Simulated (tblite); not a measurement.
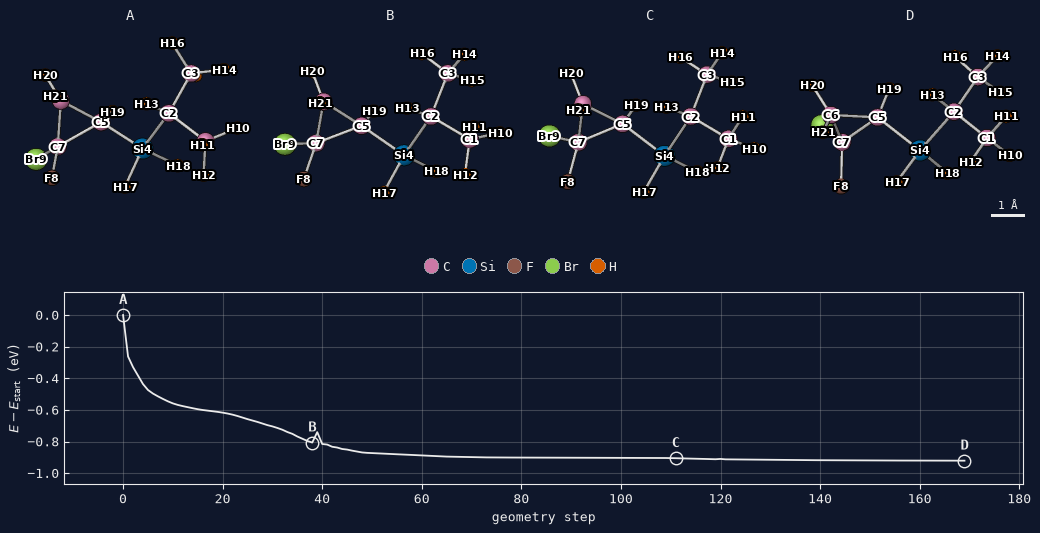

Frames of a relaxation of C6H12BrFSi, marked on the history of the run. Style: ball-and-stick. Shown at a tilt.

All numbers below come from GFN2-xTB geometry optimisation, gas phase in tblite. 

Describe the path.

Answer. The atom that moves furthest after the best rigid fit is H12 (1.36 Å). By element the largest moves are H 1.36 Å, F 1.33 Å, Br 1.12 Å, C 0.59 Å, Si 0.20 Å. Some distances before and after: Si4–C5 1.825 → 1.895 Å, C2–Si4 1.842 → 1.907 Å, C3–H16 1.131 → 1.087 Å, C5–C7 1.519 → 1.482 Å. Bond angles that change, for instance: F8–C7–Br9 117.9° → 109.3°, C5–C7–Br9 113.5° → 121.2°, C2–Si4–C5 115.8° → 109.0°. Among other motions, torsion angles change about C1–C2 by about 55°, Si4–C5 by about 45°, C2–C3 by about 40°. After 169 geometry steps the energy has fallen by 0.921 eV. The run took 5.4 s on 1 thread of Intel(R) Xeon(R) Processor @ 2.50GHz, on a shared host. From step 0 to 38: H16 moves most (0.85 Å), energy −0.806 eV. From step 38 to 111: H12 moves most (0.58 Å), energy −0.099 eV. From step 111 to 169: H21 moves most (0.85 Å), energy −0.016 eV.

```tsv
step	E − E(0), eV
0	0.0000
1	-0.2620
2	-0.3294
3	-0.3826
4	-0.4364
5	-0.4739
6	-0.4964
7	-0.5141
8	-0.5304
9	-0.5456
10	-0.5586
18	-0.6082
27	-0.6761
35	-0.7681
43	-0.8378
52	-0.8767
60	-0.8876
69	-0.8982
77	-0.9011
85	-0.9016
94	-0.9020
102	-0.9026
110	-0.9046
119	-0.9119
127	-0.9148
136	-0.9175
144	-0.9187
152	-0.9199
161	-0.9205
169	-0.9210
```
